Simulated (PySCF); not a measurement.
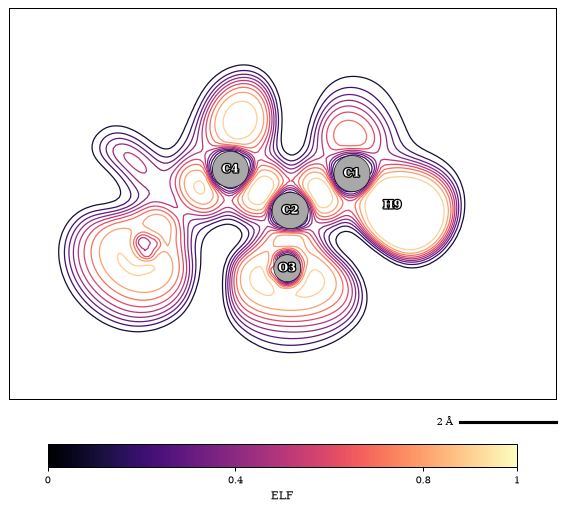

C₄H₈O₂SSi. Electron localisation function on the plane of atoms C1, C2 and C4. Grey discs cover the atomic cores.

Geometry: GFN2-xTB.

All numbers below come from CAM-B3LYP/def2-SVPD, SCF density, gas phase (PySCF).

```
atom    x (Å)    y (Å)    z (Å)
   C  -2.4116   0.3221   0.2767
   C  -1.0227  -0.2319   0.1335
   O  -0.6614  -1.2746   0.6209
   C  -0.0648   0.6589  -0.6306
   C   1.0988  -0.1041  -1.2621
   O   2.0803  -0.4408  -0.3273
  Si   2.0600   0.2263   1.1473
   S   0.5819   1.7409   0.6985
   H  -2.9785  -0.2656   0.9932
   H  -2.3623   1.3602   0.5967
   H  -2.9081   0.2873  -0.6920
   H  -0.5757   1.2901  -1.3567
   H   1.5640   0.5071  -2.0441
   H   0.7223  -1.0318  -1.7071
   H   1.5534  -0.6737   2.1642
   H   3.3169   0.9061   1.3774
```

Question: Describe what can be read from this map.

Answer: The plane passes through C, O and H nuclei. C–O (1.21 Å): the ELF peaks at about 0.90 between the atoms (a multiple bond). C–C (1.50 Å): the ELF peaks at about 0.95 between the atoms: localised, covalent bonding. C–H (1.09 Å): the ELF climbs to about 1 towards the hydrogen, as it does in any bond to H: a covalent bond by its length. The ELF also peaks beside O3 and O6, away from the bonds: lone-pair regions.

The TDDFT CAM-B3LYP/def2-SVPD run behind this (16 atoms in its input) took 89 s (wall time) on one thread of Arm Neoverse V1, with a peak memory of 1.1 GiB. The host was shared with other jobs.
